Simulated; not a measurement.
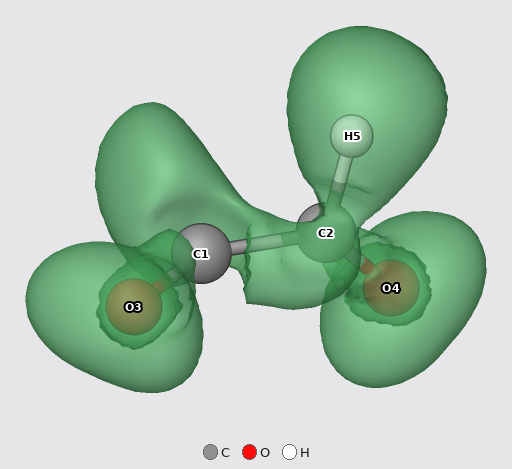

C2HO2 (SMILES O=C=C[O-]) (charge −1). Isosurface of the electron localisation function at 0.75 (green), seen at a tilt. Only the valence region is drawn (cores and ρ < 0.01 e/Å³ removed).

Geometry: BLYP-D3(BJ)/def2-SVPD; the highest occupied orbital lies above zero, a sign that basis and functional describe the outermost electron poorly.

All numbers below come from isolated molecule in a Gaussian basis; Kohn-Sham density functional theory, functional PBE0.

```xyz
5

C    -0.7143    0.0854   -0.1737
C     0.4553    0.0727    0.6313
O    -1.8625    0.5233   -0.2354
O     0.8299   -0.8288    1.4708
H     1.2277    0.7707    0.1595
```

Question: Where are the electrons localised?

Answer: At this value the surface marks out two regions on O in which the atom's valence shell and bonds are merged and one joined region spread over several atoms (C, H), in which their bonds and any lone pairs are merged. Profiles from the grid: C–O (1.23 Å): the ELF peaks at about 0.85 between the atoms; a polar covalent bond. C–C (1.42 Å): the ELF peaks at about 0.95 between the atoms, as expected for localised, covalent bonding.

Time and hardware: the run behind this (5 atoms in its input) took 11 s of wall time on one thread of AMD EPYC (Zen 3). Command: `dft run input.yaml --threads 1 --pin off --max-ram 2610MiB --events-out events.jsonl --progress --plain --runs-dir runs`. The host was shared with other jobs. The program was a development build.
